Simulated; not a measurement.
# Layer-resolved density of states of Cr₂CF₂ MXene monolayer

The density of states of Cr₂CF₂ MXene monolayer, projected onto the atoms of each layer (PBE-D3(BJ), 18 × 18 k-points in the plane). Symbols along the top name the layers, the dashed line is the valence edge. The brightest or darkest 1 % of values share one colour.

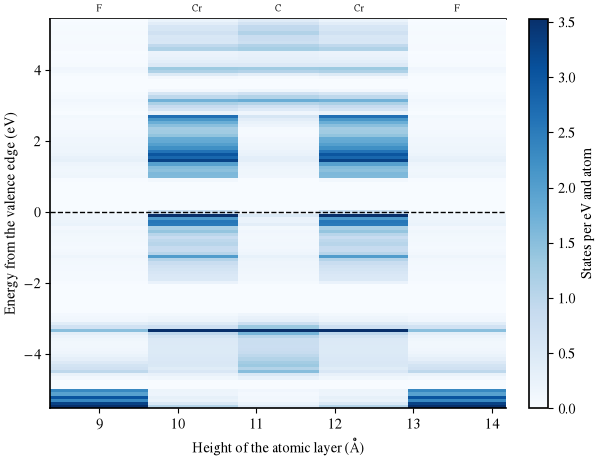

On this mesh of k-points the gap is 0.95 eV, and no layer has states in it. In the top 1 eV of the valence band the Cr layers at 10.2 and 12.3 Å have the most states per atom (1.64 per eV), in the lowest 1 eV of the conduction band the Cr layers at 10.2 and 12.3 Å (2.03). Whether such a sheet can be made isn't tested here.

Values given without a source come from calculations.

Run time: 2.1 min on 2 threads of Intel Xeon at 2.50GHz (Skylake/Cascade Lake), shared host (SCF, bands and DOS, PBE-D3(BJ), spin-polarised, Cr2CF2, 5 atoms, k-mesh 18×18×1, cutoff 420 eV).
